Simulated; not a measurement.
# Y on Ti(0001): change of the work function, part 3 of 6

Wanted: Δφ(θ) for Y/Ti(0001), starting from the top site.

Plane-wave DFT, PBE, built-in PAW (the session's first sound run).

So far, work function, upper face (eV): step 2 (the clean slab) 4.37.

**3. The covered slab, k-mesh 4×4×1, coverage 0.111 ML (continued)**

The steps of the relaxation:

| step | energy less that of the first step (eV) | largest force component (eV/Å) |
| --- | --- | --- |
| 1 | 0.0000 | 1.9582 |
| 2 | -0.4430 | 2.2320 |
| 3 | -0.9089 | 2.3895 |
| 4 | -1.4247 | 2.2982 |
| 5 | -1.8627 | 1.8719 |
| 6 | -2.2002 | 1.2017 |
| 7 | -2.4743 | 0.8834 |
| 8 | -2.5808 | 0.3370 |
| 9 | -2.5789 | 0.1309 |
| 10 | -2.5917 | 0.0490 |
| 11 | -2.5932 | 0.0046 |

Relaxation step 9 was tried and not accepted.

Forces are held to the 6 operations that the run works with; a distortion that breaks them can't arise in this run.

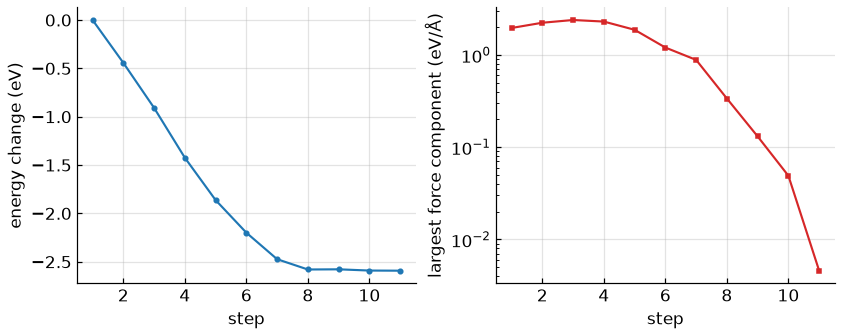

Energy and largest force along the relaxation.

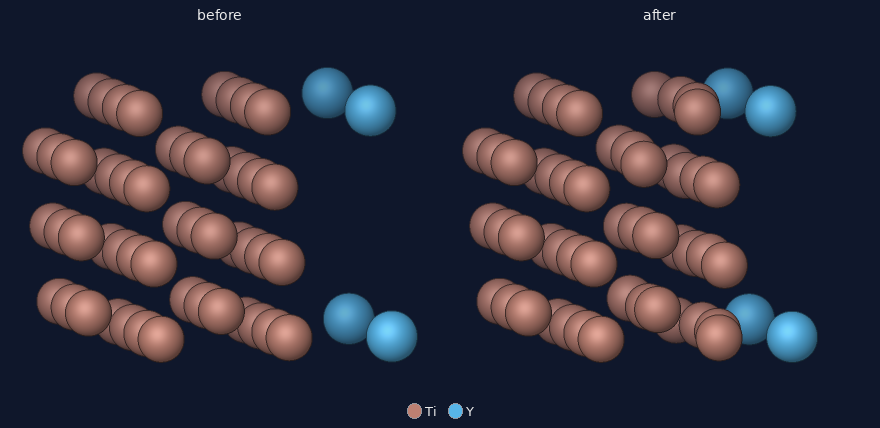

Before and after, at one scale.

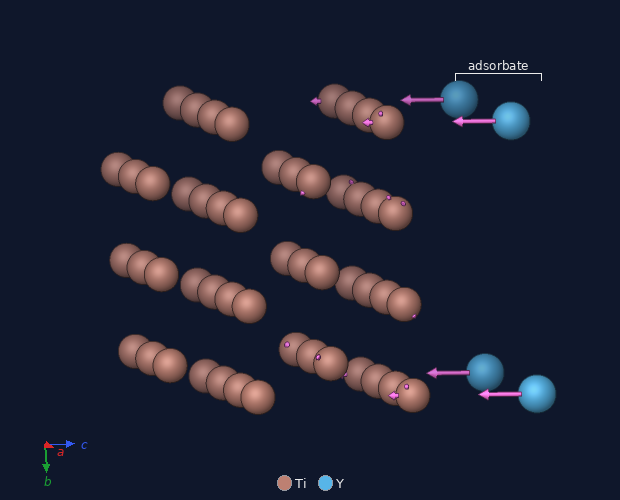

Displacements in the relaxation, scaled; the longest in the cell stands for 1.42 Å. Some periodic images of atoms are drawn too.

The atoms that moved most (Å):

| atom | dx | dy | dz | length |
| --- | --- | --- | --- | --- |
| Y37 | 0.000 | 0.000 | -1.423 | 1.423 |
| Ti4 | 0.000 | 0.000 | -0.362 | 0.362 |
| Ti35 | -0.102 | -0.059 | -0.115 | 0.164 |
| Ti11 | 0.102 | -0.059 | -0.115 | 0.164 |
| Ti27 | 0.000 | 0.118 | -0.115 | 0.164 |
| Ti8 | -0.068 | -0.079 | 0.080 | 0.131 |
| Ti32 | 0.068 | -0.079 | 0.080 | 0.131 |
| Ti28 | 0.102 | -0.020 | 0.080 | 0.131 |

The relaxed structure:

```xyz
37
Lattice="8.8500 0.0000 0.0000 4.4250 7.6643 0.0000 0.0000 0.0000 28.5963" Properties=species:S:1:pos:R:3
Ti    2.9500    1.7032    9.0000
Ti    0.0000    0.0000   11.3423
Ti    2.8929    1.6702   13.7809
Ti    0.0000    0.0000   15.5589
Ti    4.4250    4.2580    9.0000
Ti    1.4750    2.5548   11.3423
Ti    4.4250    4.3239   13.7809
Ti    1.4068    2.4762   16.0011
Ti    5.9000    6.8127    9.0000
Ti    2.9500    5.1095   11.3423
Ti    6.0020    6.7538   13.6380
Ti    2.9840    5.2079   16.0011
Ti    5.9000    1.7032    9.0000
Ti    2.9500    0.0000   11.3423
Ti    5.9571    1.6702   13.7809
Ti    2.8478   -0.0198   16.0011
Ti    7.3750    4.2580    9.0000
Ti    4.4250    2.5548   11.3423
Ti    7.3404    4.2380   13.8018
Ti    4.4250    2.5548   15.8994
Ti    8.8500    6.8127    9.0000
Ti    5.9000    5.1095   11.3423
Ti    8.8500    6.8526   13.8018
Ti    5.8660    5.2079   16.0011
Ti    8.8500    1.7032    9.0000
Ti    5.9000    0.0000   11.3423
Ti    8.8500    1.8210   13.6380
Ti    6.0022   -0.0198   16.0011
Ti   10.3250    4.2580    9.0000
Ti    7.3750    2.5548   11.3423
Ti   10.3596    4.2380   13.8018
Ti    7.4432    2.4762   16.0011
Ti   11.8000    6.8127    9.0000
Ti    8.8500    5.1095   11.3423
Ti   11.6980    6.7538   13.6380
Ti    8.8500    5.1095   15.9793
Y     0.0000    0.0000   18.1735
```

This step gave:

```
energy at zero smearing        : -93819.8947 eV
work function, upper face      : 3.108 eV
work function, lower face      : 4.414 eV
dipole along the normal        : 0.4897 e·Å
step between the vacuum levels : -1.306 eV
```

Running mean over 2.342 Å of the planar mean; the ramp of the sawtooth is left out. Electron's electrostatic potential energy less the Fermi level against z:

| z (Å) | electron's electrostatic potential energy less the Fermi level (eV) |
| --- | --- |
| 4 | 4.41 |
| 6 | 4.23 |
| 8 | -3.13 |
| 10 | -6.59 |
| 12 | -6.43 |
| 14 | -6.92 |
| 16 | -6.69 |
| 18 | 0.931 |
| 20 | 2.84 |
| 22 | 3.10 |
| 24 | 3.11 |

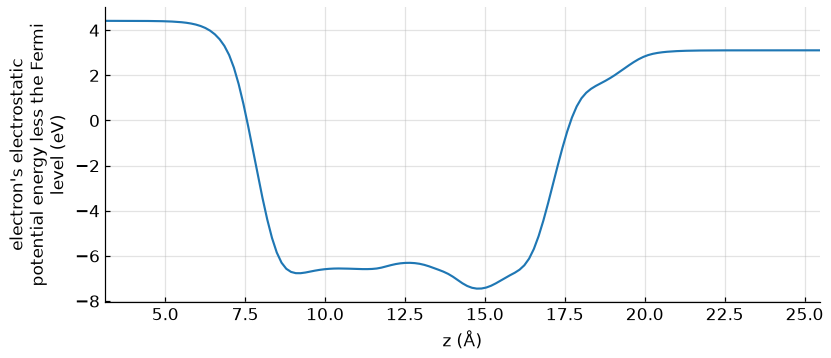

Electron's electrostatic potential energy less the Fermi level against z.

The relaxation took 11 steps and lowered the energy by 2.6 eV; the largest force on the free atoms ends at 0.0046 eV/Å.

The covered face has 3.11 eV, -1.27 eV against the clean one; the bare back face has moved by -0.01 eV, a measure of how thin the slab is.

**4. The covered slab, k-mesh 6×6×1, coverage 0.25 ML**

System of this step: Y/Ti(0001). The cell holds 17 atoms: 16 Ti and 1 Y. Cell: a = 5.900 Å, b = 5.900 Å, c = 28.596 Å, α = 90.0°, β = 90.0°, γ = 60.0°. Vacuum lies along c.

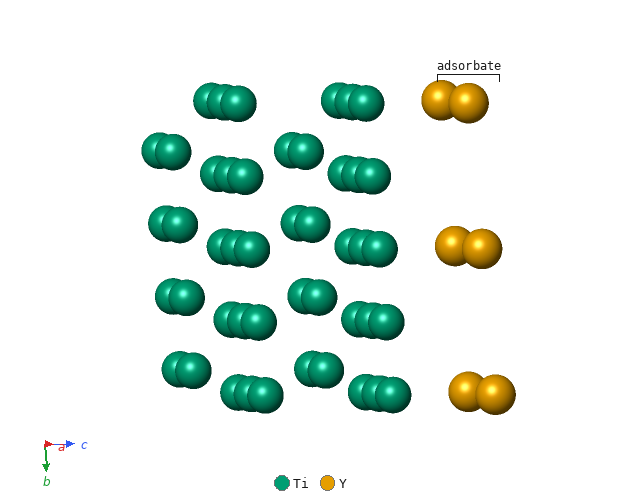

The cell of this step (titanium teal, yttrium orange). 1×2×1 cells are drawn. Some periodic images of atoms are drawn too.

Another coverage, to see how the dipoles act on each other as their distance changes.

Input file input.yaml:

```yaml
crystal:
  lattice:
    - [5.9, 0.0, 0.0]
    - [2.95, 5.1095498824, 0.0]
    - [0.0, 0.0, 28.5962786787]
  atoms:
    - { symbol: Ti, position: [0.3333333333, 0.3333333333, 0.3147262656] }
    - { symbol: Ti, position: [0.0, 0.0, 0.3966355247] }
    - { symbol: Ti, position: [0.3333333333, 0.3333333333, 0.480922849] }
    - { symbol: Ti, position: [0.0, 0.0, 0.5567605092] }
    - { symbol: Ti, position: [0.3333333333, 0.8333333333, 0.3147262656] }
    - { symbol: Ti, position: [0.0, 0.5, 0.3966355247] }
    - { symbol: Ti, position: [0.3333333333, 0.8333333333, 0.480922849] }
    - { symbol: Ti, position: [0.0, 0.5, 0.5567605092] }
    - { symbol: Ti, position: [0.8333333333, 0.3333333333, 0.3147262656] }
    - { symbol: Ti, position: [0.5, 0.0, 0.3966355247] }
    - { symbol: Ti, position: [0.8333333333, 0.3333333333, 0.480922849] }
    - { symbol: Ti, position: [0.5, 0.0, 0.5567605092] }
    - { symbol: Ti, position: [0.8333333333, 0.8333333333, 0.3147262656] }
    - { symbol: Ti, position: [0.5, 0.5, 0.3966355247] }
    - { symbol: Ti, position: [0.8333333333, 0.8333333333, 0.480922849] }
    - { symbol: Ti, position: [0.5, 0.5, 0.5567605092] }
    - { symbol: "Y", position: [0.0, 0.0, 0.6852737344] }
kpoints:
  mp_grid: { grid: [6, 6, 1] }
hamiltonian:
  xc: pbe
scf:
  occupations: { method: fermi_dirac, width: 0.1 }
  convergence: { dr2_threshold: 1.0e-08 }
efield:
  axis: 3
  dipole_correction: true
  ramp_position: 0.97
  ramp_width: 0.06
relax:
  f_tol: 0.02
  max_steps: 60
  constraints: [{ sites: [0, 1, 4, 5, 8, 9, 12, 13] }]
output:
  bader: true
  dos: { projected: true, e_range: [-8, 4] }
  write_potential: true
  write_density: true
  volumetric_format: npy
  elf: true
```

Command:

```sh
dft run input.yaml --threads 4 --pin off --max-ram 12288MiB --backend cpu --events-out ev --progress --plain --runs-dir out
```

Numbers of over 12 decimals in the logs are rounded to 6 here.

What it wrote:

```text
[...]
Crystal: 17 atoms, lattice volume = 862.073 Å³
Basis set: ecut = 420 eV, 16739 PW (Γ), exchange–correlation on 80×80×384 points (8 copies of the dense FFT grid, shifted against one another)
Bands: 122, of which v1, the nominal top of the filled ones, is band 102 counted from 1 (101 counted from 0)
Symmetry: 6 space group operations
[...]
k-points: 7 of 36 (time reversal used)
[...]
SCF iter   1: F=—  HF=-43834.514853 eV  |F-HF|=—  |Δ(HF+E_count)|=         —  Δρ=1.39e-2  dr2=5.87e1  ethr=1.77e-3  p=0.277 e·Å  D=5.81e-2 V/Å  ΔV_dip=-1.66 eV  dr2_dipole=4.03e1  V_vac-E_F(+/−)=2.52/4.18 eV  ⟨swp⟩=10.4  Hψ=4190  notcnv=0
[...]
SCF iter  12: F=-43834.121967 eV  HF=-43834.121967 eV  |F-HF|=3.34e-9  |Δ(HF+E_count)|=   1.96e-8  Δρ=3.63e-7  dr2=4.02e-9  ethr=4.93e-12  p=0.219 e·Å  D=4.61e-2 V/Å  ΔV_dip=-1.32 eV  dr2_dipole=7.67e-10  V_vac-E_F(+/−)=3.10/4.42 eV  ⟨swp⟩=25.7  Hψ=7214  notcnv=0
SCF 1 converged in 12 iterations: F = -43834.121967 eV  dr2 = 4.02e-9
[...]
relax step   1: F+E_penalty+E_count = -43834.12196723 eV  Δ(F+E_penalty+E_count) = +0.000e0 eV  max|allowed force component| = 1.747e0 eV/Å  Δτ_max = 0.0000 Å  (12 SCF iters, accepted)
[...]
SCF iter  11: F=-43834.555425 eV  HF=-43834.555425 eV  |F-HF|=3.69e-9  |Δ(HF+E_count)|=   5.52e-9  Δρ=4.81e-7  dr2=4.92e-9  ethr=4.93e-12  p=0.242 e·Å  D=5.08e-2 V/Å  ΔV_dip=-1.45 eV  dr2_dipole=4.61e-10  V_vac-E_F(+/−)=2.96/4.41 eV  ⟨swp⟩=13.6  Hψ=7160  notcnv=0
SCF 2 converged in 11 iterations: F = -43834.555425 eV  dr2 = 4.92e-9
relax step   2: F+E_penalty+E_count = -43834.55542526 eV  Δ(F+E_penalty+E_count) = -4.335e-1 eV  max|allowed force component| = 2.054e0 eV/Å  Δτ_max = 0.1948 Å  (11 SCF iters, accepted)
SCF iter   1: F=—  HF=-43835.037694 eV  |F-HF|=—  |Δ(HF+E_count)|=         —  Δρ=3.81e-3  dr2=7.82e-1  ethr=2.77e-3  p=0.242 e·Å  D=5.08e-2 V/Å  ΔV_dip=-1.45 eV  dr2_dipole=4.05e-4  V_vac-E_F(+/−)=2.96/4.42 eV  ⟨swp⟩=3.1  Hψ=1476  notcnv=0
[...]
SCF iter  10: F=-43835.003126 eV  HF=-43835.003126 eV  |F-HF|=1.06e-9  |Δ(HF+E_count)|=   6.83e-8  Δρ=5.93e-7  dr2=6.85e-9  ethr=4.93e-12  p=0.268 e·Å  D=5.63e-2 V/Å  ΔV_dip=-1.61 eV  dr2_dipole=1.30e-10  V_vac-E_F(+/−)=2.80/4.41 eV  ⟨swp⟩=14.6  Hψ=7617  notcnv=0
SCF 3 converged in 10 iterations: F = -43835.003126 eV  dr2 = 6.85e-9
[...]
relax step   3: F+E_penalty+E_count = -43835.00312576 eV  Δ(F+E_penalty+E_count) = -4.477e-1 eV  max|allowed force component| = 2.245e0 eV/Å  Δτ_max = 0.1920 Å  (10 SCF iters, accepted)
[... from here on, the SCF cycles and remarks between the steps are left out ...]
relax step   4: F+E_penalty+E_count = -43835.50523875 eV  Δ(F+E_penalty+E_count) = -5.021e-1 eV  max|allowed force component| = 2.201e0 eV/Å  Δτ_max = 0.1966 Å  (10 SCF iters, accepted)
relax step   5: F+E_penalty+E_count = -43835.93774629 eV  Δ(F+E_penalty+E_count) = -4.325e-1 eV  max|allowed force component| = 1.828e0 eV/Å  Δτ_max = 0.1936 Å  (10 SCF iters, accepted)
relax step   6: F+E_penalty+E_count = -43836.26957372 eV  Δ(F+E_penalty+E_count) = -3.318e-1 eV  max|allowed force component| = 1.162e0 eV/Å  Δτ_max = 0.1953 Å  (9 SCF iters, accepted)
relax step   7: F+E_penalty+E_count = -43836.48736160 eV  Δ(F+E_penalty+E_count) = -2.178e-1 eV  max|allowed force component| = 6.982e-1 eV/Å  Δτ_max = 0.2000 Å  (10 SCF iters, accepted)
relax step   8: F+E_penalty+E_count = -43836.56467174 eV  Δ(F+E_penalty+E_count) = -7.731e-2 eV  max|allowed force component| = 1.491e-1 eV/Å  Δτ_max = 0.2000 Å  (10 SCF iters, accepted)
relax step   9: F+E_penalty+E_count = -43836.56999708 eV  Δ(F+E_penalty+E_count) = -5.325e-3 eV  max|allowed force component| = 6.735e-2 eV/Å  Δτ_max = 0.0409 Å  (9 SCF iters, accepted)
relax step  10: F+E_penalty+E_count = -43836.57131029 eV  Δ(F+E_penalty+E_count) = -1.313e-3 eV  max|allowed force component| = 2.074e-2 eV/Å  Δτ_max = 0.0119 Å  (7 SCF iters, accepted)
SCF iter   1: F=—  HF=-43836.570691 eV  |F-HF|=—  |Δ(HF+E_count)|=         —  Δρ=9.06e-5  dr2=5.85e-4  ethr=1.99e-6  p=0.299 e·Å  D=6.28e-2 V/Å  ΔV_dip=-1.80 eV  dr2_dipole=1.47e-4  V_vac-E_F(+/−)=2.62/4.42 eV  ⟨swp⟩=2.0  Hψ=1158  notcnv=0
[...]
SCF iter   6: F=-43836.571348 eV  HF=-43836.571348 eV  |F-HF|=4.11e-9  |Δ(HF+E_count)|=   2.30e-8  Δρ=3.24e-7  dr2=1.17e-9  ethr=4.93e-12  p=0.300 e·Å  D=6.29e-2 V/Å  ΔV_dip=-1.80 eV  dr2_dipole=7.41e-11  V_vac-E_F(+/−)=2.62/4.42 eV  ⟨swp⟩=10.3  Hψ=5062  notcnv=0
SCF 11 converged in 6 iterations: F = -43836.571348 eV  dr2 = 1.17e-9
relax step  11: F+E_penalty+E_count = -43836.57134840 eV  Δ(F+E_penalty+E_count) = -3.811e-5 eV  max|allowed force component| = 3.908e-3 eV/Å  Δτ_max = 0.0017 Å  (6 SCF iters, accepted)
[...]
WARN: The output density's exchange-correlation potential varies sharply where the density is thin. Do not read a vacuum level from v_tot or v_xc, or from such a field of the output density. On a cell that repeats whose density bears no net charge and no dipole along the vacuum's axis use v_es (v_loc + v_h of the components); under efield.dipole_correction with no amplitude use v_es + v_field, which holds any externa [...]
SCF converged after 6 iterations
Free energy (F): -43836.571348 eV
[...]
Internal energy: -43835.618409 eV  (E = F + TS)
E sigma→0 (E₀):  -43836.094879 eV
Entropy (-TS):   -0.952939 eV (-56.055 meV/atom)
Fermi energy:    2.553349 eV
Dipole field:    D = 0.062899 V/Å  (p = 0.299657 e·Å, saw-weighted, corrected)
Work function:   Φ+ = 2.6192 eV   Φ− = 4.4178 eV
[...]
--- Forces (eV/Å), atoms counted from 1 ---
  atom   1  Ti     0.00000000    -0.00000000     0.60405507
  atom   2  Ti    -0.00000000     0.00000000    -0.84584278
  atom   3  Ti    -0.00000000    -0.00000000     0.00171592
  atom   4  Ti     0.00000000     0.00000000     0.00335638
  atom   5  Ti    -0.04444213     0.02565868     0.58230633
  atom   6  Ti     0.06668003    -0.03849773    -0.50200478
  atom   7  Ti    -0.00178111     0.00102832     0.00095513
  atom   8  Ti    -0.00020413     0.00011786    -0.00105277
  atom   9  Ti     0.00000000    -0.05131735     0.58230633
  atom  10  Ti    -0.00000000     0.07699546    -0.50200478
  atom  11  Ti    -0.00000000    -0.00205665     0.00095513
  atom  12  Ti     0.00000000    -0.00023571    -0.00105277
  atom  13  Ti     0.04444213     0.02565868     0.58230633
  atom  14  Ti    -0.06668003    -0.03849773    -0.50200478
  atom  15  Ti     0.00178111     0.00102832     0.00095513
  atom  16  Ti     0.00020413     0.00011786    -0.00105277
  atom  17  Y     -0.00000000    -0.00000000    -0.00390802
  max |Σ_I F_I| component: 1.17e-5 eV/Å
--- Band table (eV; the first three rows and the last of 7) ---
  k-point 0: bands = [... 98 lower, 2.8082, 2.8483, 2.8483, 2.9201, 3.0083, 3.0428, 3.0428, 3.2555, ... 16 higher]
  k-point 1: bands = [... 98 lower, 2.6897, 2.7263, 2.7597, 2.7690, 2.8901, 2.9831, 2.9901, 3.1122, ... 16 higher]
  k-point 2: bands = [... 98 lower, 2.4075, 2.5453, 2.5492, 2.6048, 2.6191, 2.7251, 2.7614, 2.8181, ... 16 higher]
  k-point 6: bands = [... 98 lower, 2.1928, 2.2192, 2.2498, 2.3166, 2.3368, 2.3793, 2.4826, 2.6318, ... 16 higher]
--- Relaxed structure (11 steps of the walk, 11 accepted, 0 SCFs on fresh bases) ---
  F+E_penalty+E_count = -43836.57134840 eV   max|allowed force component| = 3.908e-3 eV/Å
  atoms:
    - { symbol: Ti, position: [0.333333, 0.333333, 0.314726] }
    - { symbol: Ti, position: [0, 0, 0.396636] }
    - { symbol: Ti, position: [0.333333, 0.333333, 0.484700] }
    - { symbol: Ti, position: [-1.8196524957456105e-18, 0, 0.546616] }
    - { symbol: Ti, position: [0.333333, 0.833333, 0.314726] }
    - { symbol: Ti, position: [0.0, 0.5, 0.396636] }
    - { symbol: Ti, position: [0.347768, 0.826116, 0.478730] }
    - { symbol: Ti, position: [-0.000964938, 0.500482, 0.562849] }
    - { symbol: Ti, position: [0.833333, 0.333333, 0.314726] }
    - { symbol: Ti, position: [0.5, 0, 0.396636] }
    - { symbol: Ti, position: [0.826116, 0.347768, 0.478730] }
    - { symbol: Ti, position: [0.500482, -0.000964938, 0.562849] }
    - { symbol: Ti, position: [0.833333, 0.833333, 0.314726] }
    - { symbol: Ti, position: [0.500000, 0.5, 0.396636] }
    - { symbol: Ti, position: [0.826116, 0.826116, 0.478730] }
    - { symbol: Ti, position: [0.500482, 0.500482, 0.562849] }
    - { symbol: Y, position: [-8.661442492348754e-18, 0, 0.636985] }
--- Bader charges: 17 sites ---
  site symbol  charge [e]  shift [e] shared [e]
     0     Ti     -0.0567     0.0000    -0.0696
     1     Ti      0.0734     0.0000     0.0734
     2     Ti      0.2034     0.0000     0.2026
     3     Ti     -0.8191     0.0003    -0.8191
     4     Ti     -0.0622     0.0000    -0.0622
     5     Ti      0.0724     0.0000     0.0694
     6     Ti     -0.0808     0.0003    -0.0808
     7     Ti      0.0853     0.0000     0.0853
     8     Ti     -0.0622     0.0000    -0.0622
     9     Ti      0.0724     0.0000     0.0694
    10     Ti     -0.0808     0.0003    -0.0808
    11     Ti      0.0853     0.0000     0.0853
    12     Ti     -0.0622     0.0000    -0.0622
    13     Ti      0.0727     0.0000     0.0697
    14     Ti     -0.0805     0.0003    -0.0805
    15     Ti      0.0853     0.0000     0.0853
    16      Y      0.5772     0.0005     0.5772
  maxima off the nuclei: 1, with 0.0226 electrons
  on the straight line to a nucleus their density falls by 4.1e-5 of itself; PAW files or a low cutoff
  can make one that falls by little (a run on other files and one at a higher cutoff tell): if they did, read the shared
  charge, to which what the maxima have on the atom's side is counted
  estimated error of the sums over rays = 6.8e-4 e
```

Elapsed: 5.7 min, on 4 threads of Arm Neoverse V1, shared host; peak memory 2.6 GiB.

Step by step:

```csv
step,energy less that of the first step (eV),largest force component (eV/Å)
1,0.0000,1.7473
2,-0.4335,2.0536
3,-0.8812,2.2450
4,-1.3833,2.2006
5,-1.8158,1.8276
6,-2.1476,1.1622
7,-2.3654,0.6982
8,-2.4427,0.1491
9,-2.4480,0.0673
10,-2.4493,0.0207
11,-2.4494,0.0039
```

The run keeps the 6 symmetry operations that it works with, so distortions that break them were not tested.

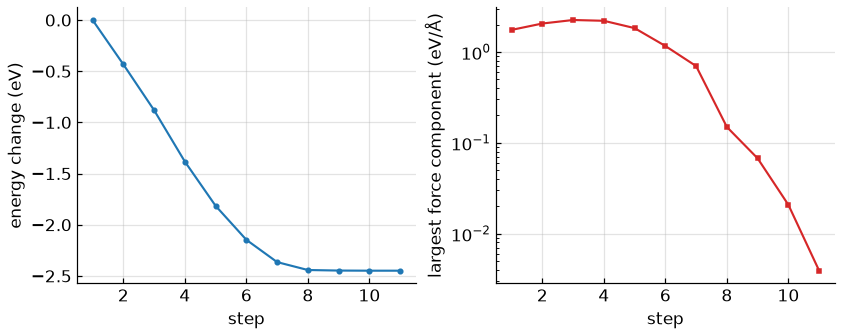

Energy and largest force along the relaxation.

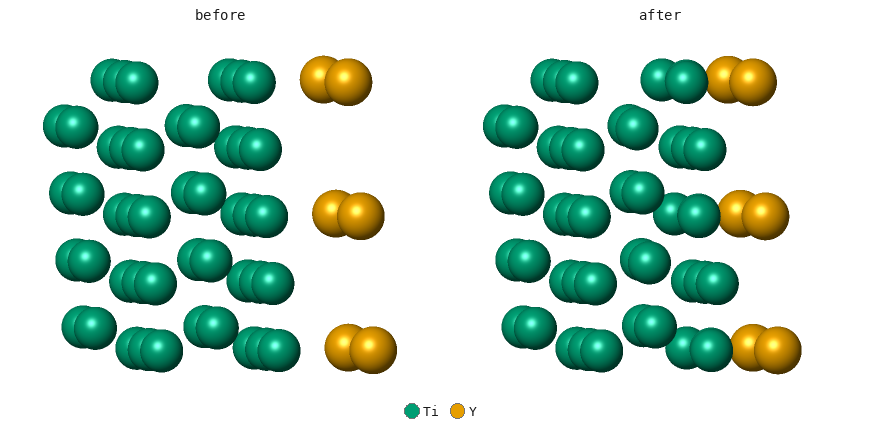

The structure before and after the relaxation, drawn at the same scale.

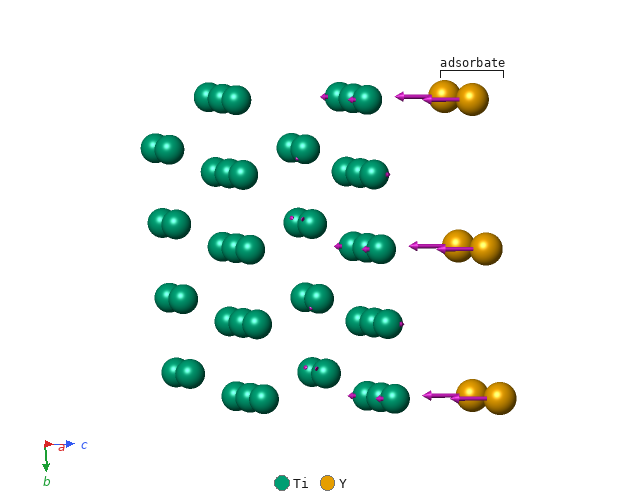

Displacements in the relaxation, scaled; the longest in the cell stands for 1.38 Å. 1×2×1 cells are drawn. Some periodic images of atoms are drawn too.

The atoms that moved most (Å):

```
atom      dx      dy      dz  length
 Y17   0.000   0.000  -1.381   1.381
 Ti4   0.000   0.000  -0.290   0.290
Ti16   0.004   0.002   0.174   0.174
 Ti8  -0.004   0.002   0.174   0.174
Ti12   0.000  -0.005   0.174   0.174
 Ti3   0.000   0.000   0.108   0.108
Ti11   0.000   0.074  -0.063   0.097
Ti15  -0.064  -0.037  -0.063   0.097
```

The relaxed structure:

```
Ti Y
1.0
     5.90000    0.00000    0.00000
     2.95000    5.10955    0.00000
     0.00000    0.00000   28.59628
Ti Y
16 1
Direct
  0.33333 0.33333 0.31473
  0.00000 0.00000 0.39664
  0.33333 0.33333 0.48470
  0.00000 0.00000 0.54662
  0.33333 0.83333 0.31473
  0.00000 0.50000 0.39664
  0.34777 0.82612 0.47873
  0.99904 0.50048 0.56285
  0.83333 0.33333 0.31473
  0.50000 0.00000 0.39664
  0.82612 0.34777 0.47873
  0.50048 0.99904 0.56285
  0.83333 0.83333 0.31473
  0.50000 0.50000 0.39664
  0.82612 0.82612 0.47873
  0.50048 0.50048 0.56285
  0.00000 0.00000 0.63699
```

This step gave:

| Quantity | Value |
| --- | --- |
| energy at zero smearing | -43836.0949 eV |
| work function, upper face | 2.619 eV |
| work function, lower face | 4.418 eV |
| dipole along the normal | 0.2997 e·Å |
| step between the vacuum levels | -1.799 eV |

[end of part 3 of 6]

[Logs are printed without paths, hosts, clocks, repeated set-up lines and the standing remarks that a program may print on its own settings, such as how far it seeks lower states.]

[Hosts, paths, dates, database ids (printed as entryN), source tags and the programs' standing remarks are cut or masked in the printed files.]

[Maps of the electrostatic potential energy from the program leave out the sawtooth potential of an applied field or a dipole correction, so their vacuum need not be flat; planar profiles and work functions include it.]
